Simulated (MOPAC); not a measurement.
Run report: C10H25GeN, property calculation (part 2 of 2)

The same run, continued: C10H25GeN (GeEt3(NEt2)), SMILES CC[N](CC)[Ge]([CH2]C)([CH2]C)[CH2]C; PM6-D3, closed shell, dispersion D3, COSMO solvent toluene (MOPAC 23.2.5). The geometry comes from this level: GFN2-xTB.

The program's output, continued:
```
     1      Ge          0.42110000  *   0.49780000  *   0.32040000  *
     2       C          0.44830000  *   0.47470000  *   2.34540000  *
     3       C         -0.94390000  *   0.49760000  *   2.95650000  *
     4       H          1.02150000  *   1.33490000  *   2.69070000  *
     5       H          0.98520000  *  -0.41480000  *   2.67650000  *
     6       H         -0.89530000  *   0.44290000  *   4.04380000  *
     7       H         -1.46640000  *   1.41230000  *   2.68430000  *
     8       H         -1.53030000  *  -0.34570000  *   2.59560000  *
     9       C          2.32620000  *   0.46800000  *  -0.33710000  *
    10       C          2.42470000  *   0.40300000  *  -1.85340000  *
    11       H          2.84740000  *  -0.38160000  *   0.10520000  *
    12       H          2.82590000  *   1.36430000  *   0.03140000  *
    13       H          3.46370000  *   0.34960000  *  -2.17640000  *
    14       H          1.90120000  *  -0.47450000  *  -2.22740000  *
    15       H          1.97140000  *   1.28430000  *  -2.30310000  *
    16       C         -0.55760000  *   2.11870000  *  -0.35170000  *
    17       C          0.14160000  *   3.41330000  *   0.03670000  *
    18       H         -1.57140000  *   2.12220000  *   0.04900000  *
    19       H         -0.64320000  *   2.05780000  *  -1.43620000  *
    20       H         -0.40840000  *   4.27690000  *  -0.33520000  *
    21       H          0.21740000  *   3.49830000  *   1.11880000  *
    22       H          1.14730000  *   3.44600000  *  -0.37660000  *
    23       N         -0.43180000  *  -0.98190000  *  -0.36410000  *
    24       C         -1.74220000  *  -0.94100000  *  -0.97200000  *
    25       C         -1.68210000  *  -0.97620000  *  -2.50090000  *
    26       C          0.13730000  *  -2.30030000  *  -0.20990000  *
    27       C         -0.39990000  *  -3.06310000  *   1.00380000  *
    28       H         -2.24050000  *  -0.01980000  *  -0.66290000  *
    29       H         -2.35040000  *  -1.78080000  *  -0.61710000  *
    30       H         -1.08560000  *  -0.14260000  *  -2.86400000  *
    31       H         -1.22610000  *  -1.90010000  *  -2.84750000  *
    32       H         -2.68320000  *  -0.90540000  *  -2.91940000  *
    33       H         -0.04850000  *  -2.89170000  *  -1.11400000  *
    34       H          1.21990000  *  -2.19180000  *  -0.10040000  *
    35       H         -0.19560000  *  -2.50370000  *   1.91330000  *
    36       H         -1.47440000  *  -3.20940000  *   0.92350000  *
    37       H          0.07670000  *  -4.03810000  *   1.07480000  *

                             CARTESIAN COORDINATES

   1   Ge        0.421100000     0.497800000     0.320400000
   2    C        0.448300000     0.474700000     2.345400000
   3    C       -0.943900000     0.497600000     2.956500000
   4    H        1.021500000     1.334900000     2.690700000
   5    H        0.985200000    -0.414800000     2.676500000
   6    H       -0.895300000     0.442900000     4.043800000
   7    H       -1.466400000     1.412300000     2.684300000
   8    H       -1.530300000    -0.345700000     2.595600000
   9    C        2.326200000     0.468000000    -0.337100000
  10    C        2.424700000     0.403000000    -1.853400000
  11    H        2.847400000    -0.381600000     0.105200000
  12    H        2.825900000     1.364300000     0.031400000
  13    H        3.463700000     0.349600000    -2.176400000
  14    H        1.901200000    -0.474500000    -2.227400000
  15    H        1.971400000     1.284300000    -2.303100000
  16    C       -0.557600000     2.118700000    -0.351700000
  17    C        0.141600000     3.413300000     0.036700000
  18    H       -1.571400000     2.122200000     0.049000000
  19    H       -0.643200000     2.057800000    -1.436200000
  20    H       -0.408400000     4.276900000    -0.335200000
  21    H        0.217400000     3.498300000     1.118800000
  22    H        1.147300000     3.446000000    -0.376600000
  23    N       -0.431800000    -0.981900000    -0.364100000
  24    C       -1.742200000    -0.941000000    -0.972000000
  25    C       -1.682100000    -0.976200000    -2.500900000
  26    C        0.137300000    -2.300300000    -0.209900000
  27    C       -0.399900000    -3.063100000     1.003800000
  28    H       -2.240500000    -0.019800000    -0.662900000
  29    H       -2.350400000    -1.780800000    -0.617100000
  30    H       -1.085600000    -0.142600000    -2.864000000
  31    H       -1.226100000    -1.900100000    -2.847500000
  32    H       -2.683200000    -0.905400000    -2.919400000
  33    H       -0.048500000    -2.891700000    -1.114000000
  34    H        1.219900000    -2.191800000    -0.100400000
  35    H       -0.195600000    -2.503700000     1.913300000
  36    H       -1.474400000    -3.209400000     0.923500000
  37    H        0.076700000    -4.038100000     1.074800000

           Empirical Formula: C10 H25 N Ge  =    37 atoms

      MOLECULAR POINT GROUP   :   C1

                  EIGENVALUES
 -30.64118 -26.99835 -26.81212 -26.67450 -26.20271 -24.91149 -22.10353 -21.42393
 -21.09240 -20.53967 -19.76769 -17.17781 -15.92727 -15.61469 -15.20824 -14.82361
 -14.67673 -14.28993 -14.13699 -14.00763 -13.80198 -13.65940 -13.21697 -12.90124
 -12.63140 -12.52786 -12.48596 -12.36799 -12.00434 -11.86858 -11.72998 -11.62267
 -11.40209 -10.42047  -9.71147  -9.59959  -7.68166   1.41291   1.96382   2.06904
   2.23167   4.47514   4.67549   4.78611   4.79669   4.87033   4.95530   5.62119
   5.90443   5.95672   6.01002   6.02598   6.08263   6.10403   6.20301   6.22455
   6.24111   6.28250   6.39352   6.46851   6.48253   6.49753   6.50743   6.64300
   6.83430   6.93847   7.02325   7.06786   7.10194   7.17246   7.21717   7.26253
   7.30659

              NET ATOMIC CHARGES AND DIPOLE CONTRIBUTIONS

  ATOM NO.   TYPE          CHARGE      No. of ELECS.   s-Pop       p-Pop
    1         Ge           0.732886        3.2671     1.15884     2.10828
    2          C          -0.445269        4.4453     1.10223     3.34304
    3          C          -0.423510        4.4235     1.07318     3.35033
    4          H           0.142087        0.8579     0.85791
    5          H           0.143913        0.8561     0.85609
    6          H           0.136336        0.8637     0.86366
    7          H           0.141146        0.8589     0.85885
    8          H           0.146850        0.8532     0.85315
    9          C          -0.435470        4.4355     1.09994     3.33553
   10          C          -0.423229        4.4232     1.07323     3.35000
   11          H           0.143955        0.8560     0.85605
   12          H           0.142747        0.8573     0.85725
   13          H           0.135741        0.8643     0.86426
   14          H           0.149679        0.8503     0.85032
   15          H           0.142421        0.8576     0.85758
   16          C          -0.421805        4.4218     1.09828     3.32352
   17          C          -0.432354        4.4324     1.07402     3.35833
   18          H           0.146019        0.8540     0.85398
   19          H           0.149090        0.8509     0.85091
   20          H           0.141377        0.8586     0.85862
   21          H           0.144814        0.8552     0.85519
   22          H           0.145101        0.8549     0.85490
   23          N          -0.581579        5.5816     1.52662     4.05496
   24          C          -0.010825        4.0108     1.06712     2.94370
   25          C          -0.522066        4.5221     1.08938     3.43268
   26          C          -0.013785        4.0138     1.06774     2.94604
   27          C          -0.531922        4.5319     1.09041     3.44151
   28          H           0.112179        0.8878     0.88782
   29          H           0.106912        0.8931     0.89309
   30          H           0.157408        0.8426     0.84259
   31          H           0.153010        0.8470     0.84699
   32          H           0.145138        0.8549     0.85486
   33          H           0.109329        0.8907     0.89067
   34          H           0.114920        0.8851     0.88508
   35          H           0.159185        0.8408     0.84082
   36          H           0.153092        0.8469     0.84691
   37          H           0.146480        0.8535     0.85352
 DIPOLE           X         Y         Z       TOTAL
 POINT-CHG.     0.183     0.626     0.063     0.655
 HYBRID        -0.190    -0.289     0.030     0.347
 SUM           -0.007     0.337     0.093     0.350

          ATOMIC ORBITAL ELECTRON POPULATIONS

     Atom    s        px        py        pz
    1 Ge   1.15884   0.72487   0.65353   0.72988
    2  C   1.10223   1.04002   1.16008   1.14294
    3  C   1.07318   1.05423   1.16708   1.12902
    4  H   0.85791
    5  H   0.85609
    6  H   0.86366
    7  H   0.85885
    8  H   0.85315
    9  C   1.09994   1.15182   1.16052   1.02319
   10  C   1.07323   1.15332   1.17025   1.02643
   11  H   0.85605
   12  H   0.85725
   13  H   0.86426
   14  H   0.85032
   15  H   0.85758
   16  C   1.09828   1.12458   1.04482   1.15412
   17  C   1.07402   1.13985   1.05945   1.15903
   18  H   0.85398
   19  H   0.85091
   20  H   0.85862
   21  H   0.85519
   22  H   0.85490
   23  N   1.52662   1.24686   1.11891   1.68919
   24  C   1.06712   0.90120   1.11412   0.92839
   25  C   1.08938   1.16494   1.18327   1.08448
   26  C   1.06774   1.04719   0.89051   1.00834
   27  C   1.09041   1.16942   1.14158   1.13052
   28  H   0.88782
   29  H   0.89309
   30  H   0.84259
   31  H   0.84699
   32  H   0.85486
   33  H   0.89067
   34  H   0.88508
   35  H   0.84082
   36  H   0.84691
   37  H   0.85352

          NUMBER OF ITERATIONS =  20
          LOCALIZATION VALUE =  19.110146051

  NUMBER OF CENTERS  LMO ENERGY     COMPOSITION OF ORBITALS
                                    (AS PERCENT OF THE LMO)

   1    2.0154        -19.75698   N 23 57.19   C 24 41.10   GE 1  1.19
   2    2.0158        -19.69704   N 23 57.02   C 26 41.34   GE 1  1.12
   3    1.7256        -19.24911   N 23 70.59   GE 1 28.50
   4    2.0130        -16.84053   C 17 50.16   C 16 49.51
   5    2.0101        -16.71847   C 10 49.89   C  9 49.86
   6    2.0097        -16.70482   C  3 50.06   C  2 49.69
   7    1.9949        -16.68864   C 24 55.32   H 28 44.18
   8    1.9995        -16.68747   C 25 53.08   C 24 46.73
   9    1.9960        -16.67140   C 27 53.36   C 26 46.51
  10    1.9963        -16.63773   C 26 55.40   H 34 44.05
  11    1.9931        -16.61760   C 24 55.21   H 29 44.37
  12    1.9943        -16.58047   C 26 55.27   H 33 44.27
  13    1.9740        -16.51531   C 25 56.97   H 32 42.67
  14    1.9724        -16.50429   C 17 56.88   H 20 42.84
  15    1.9729        -16.49769   C 27 57.04   H 37 42.60
  16    1.9643        -16.45251   C 17 57.18   H 21 42.67
  17    1.9641        -16.45192   C 17 57.20   H 22 42.66
  18    1.9779        -16.42222   C 16 56.92   H 18 42.61
  19    1.9752        -16.41076   C 10 56.60   H 13 43.12
  20    1.9747        -16.40663   C  3 56.63   H  6 43.09
  21    1.9829        -16.40027   C  9 56.69   H 12 42.76
  22    1.9757        -16.39442   C 16 57.09   H 19 42.46
  23    1.9832        -16.37714   C  2 56.66   H  4 42.80
  24    1.9782        -16.36016   C  9 56.84   H 11 42.71
  25    1.9618        -16.34685   C 27 57.55   H 36 42.25
  26    1.9616        -16.34095   C 25 57.55   H 31 42.26
  27    1.9661        -16.34065   C  3 57.00   H  7 42.86
  28    1.9655        -16.31214   C 10 57.06   H 15 42.80
  29    1.9784        -16.30184   C  2 56.83   H  5 42.72
  30    1.9583        -16.29342   C 27 57.85   H 35 41.95
  31    1.9593        -16.28667   C 25 57.76   H 30 42.05
  32    1.9635        -16.27832   C  3 57.28   H  8 42.57
  33    1.9618        -16.24542   C 10 57.42   H 14 42.43
  34    1.9928        -13.61556   C 16 56.40   GE 1 42.87
  35    1.9893        -13.50212   C  9 56.94   GE 1 42.25
  36    1.9840        -13.38055   C  2 57.42   GE 1 41.74
  37    1.1470         -9.37607   N 23 93.33   GE 1  2.17   C 26  1.04

          Localized orbitals for systems of over 25 atoms are not printed by default
          (To print localized orbitals, add keyword "LARGE")

          BONDING CONTRIBUTION OF EACH M.O.

  1.9391  1.9421  1.5505  2.0066  2.0042  2.0039  1.9774  1.9645  1.9599  1.9779
  1.9738  1.9749  1.9641  1.9624  1.9630  1.9573  1.9571  1.9657  1.9654  1.9648
  1.9709  1.9637  1.9713  1.9664  1.9530  1.9531  1.9593  1.9587  1.9667  1.9495
  1.9509  1.9562  1.9545  1.8975  1.8742  1.8525  0.3908 -1.8772 -2.0921 -1.8175
 -1.8410 -1.9796 -1.9920 -2.0009 -2.0394 -2.0005 -1.9212 -1.9065 -1.9502 -1.9562
 -1.9534 -1.9463 -1.9623 -1.9613 -1.9707 -1.9698 -1.9651 -1.9729 -1.9887 -1.9788
 -1.9717 -1.9886 -1.9885 -1.9976 -1.9755 -1.9505 -1.9426 -1.9506 -1.9317 -1.9313
 -1.9353 -1.9258 -1.9307

 *                    *
 * JOB ENDED NORMALLY *
 *                    *

 TOTAL JOB TIME:             0.07 SECONDS

 == MOPAC DONE ==
```

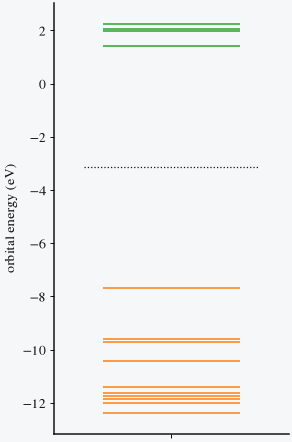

Figure 1. Orbital energies near the frontier; the dotted line parts filled from empty levels, and levels within 0.02 eV of each other stand side by side. Highest filled −7.68 eV, lowest empty 1.41 eV, 9.09 eV apart.

Summary:

```csv
quantity,value
outcome,converged
heat of formation,−53.62 kcal/mol
basis functions,73
HOMO,−7.68 eV
LUMO,1.41 eV
dipole moment,0.35 D
hardware,"1 thread of Arm Neoverse N1, 98 GiB of memory available, shared host"
peak memory,0.078 GiB
```

Notes:

MOPAC's energies along a path are heats of formation.
